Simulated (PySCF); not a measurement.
## Electronic structure of C$_{5}$H$_{9}$NOSi (SMILES Cn1ccc(O[SiH3])c1) in real space

| atom | x (Å) | y (Å) | z (Å) |
| --- | --- | --- | --- |
| C | -2.9750 | -0.2629 | 0.2627 |
| N | -1.5415 | -0.2784 | 0.2120 |
| C | -0.7708 | -1.2529 | -0.3270 |
| C | 0.5469 | -0.8956 | -0.2075 |
| C | 0.5700 | 0.3603 | 0.4324 |
| O | 1.6487 | 1.1039 | 0.7616 |
| Si | 3.2367 | 0.8541 | 0.5622 |
| C | -0.7344 | 0.7168 | 0.6779 |
| H | -3.3581 | -1.2405 | -0.0248 |
| H | -3.3178 | -0.0322 | 1.2732 |
| H | -3.3816 | 0.4883 | -0.4203 |
| H | -1.2062 | -2.1350 | -0.7547 |
| H | 1.4027 | -1.4535 | -0.5297 |
| H | 3.6806 | -0.3576 | 1.2572 |
| H | 3.7353 | 2.0773 | 1.1703 |
| H | 3.5887 | 0.7270 | -0.8553 |
| H | -1.1311 | 1.5929 | 1.1492 |

Geometry: GFN2-xTB.

These are results of B3LYP/def2-SVPD, SCF density, gas phase (PySCF), not measurements.

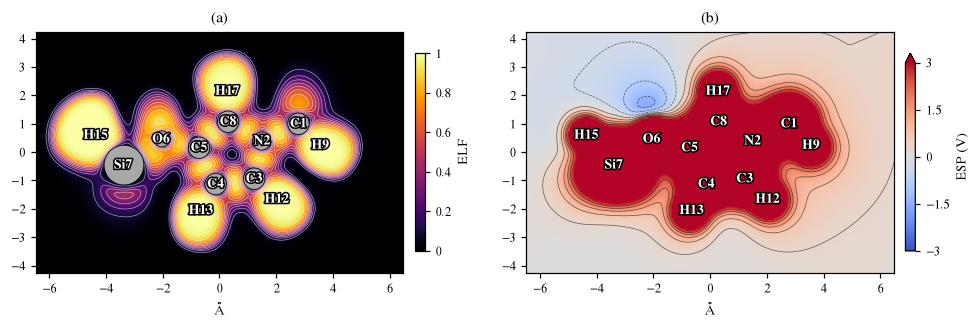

Figure 1. (a) electron localisation function; (b) electrostatic potential on the plane of atoms N2, C8 and H17. Grey discs cover the atomic cores in the ELF map.

Read the bonding off the picture.

Answer.
- The section cuts through C, N, O, Si and H sites.
- C–O (1.35 Å): the ELF peaks at about 0.90 between the atoms, as expected for a shared but strongly polarised pair.
- C–N (1.35 Å): the ELF peaks at about 0.90 between the atoms (a covalent bond).
- C–C (1.37 Å): the ELF peaks at about 0.95 between the atoms, as expected for localised, covalent bonding.
- Si–O (1.62 Å): the ELF peaks at about 0.85 between the atoms, as expected for a polar covalent bond.
- C–H (1.07 Å): the ELF climbs to about 1 towards the hydrogen, as it does in any bond to H; an ordinary covalent bond to hydrogen.
- The ELF also peaks beside O6, away from the bonds: lone-pair regions.
- In this plane, outside the dense part of the molecule, the potential is most negative (−1.5 V) near O6.

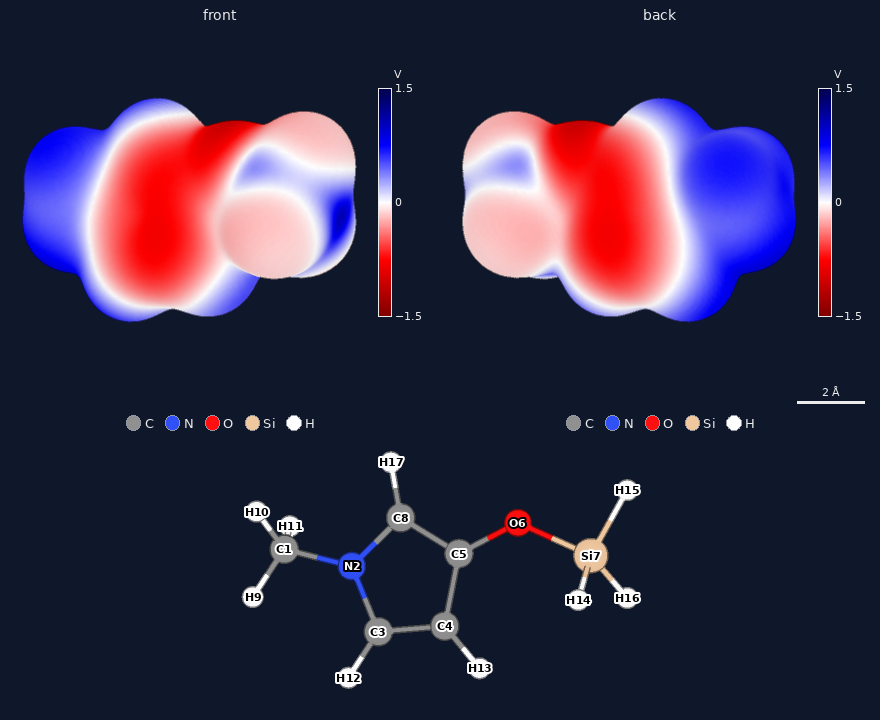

Figure 2. The molecular electrostatic potential painted on the density surface at 0.001 e/bohr³, seen from the front and from behind; red is negative and blue positive. The bare structure is drawn below in the same view.

Where is the surface potential most negative and most positive?

Answer. The most negative region (about −1.0 V, or −23 kcal/mol for a unit charge) lies over O6, the most positive (about +0.9 V, or +21 kcal/mol for a unit charge) over Si7 and H9. O6 is a likely acceptor of a hydrogen bond.

The TDDFT B3LYP/def2-SVPD run behind this (17 atoms in its input) took 98 s of wall time on one thread of Arm Neoverse N1, with a peak memory of 0.97 GiB. The host was shared, so the time is rough.
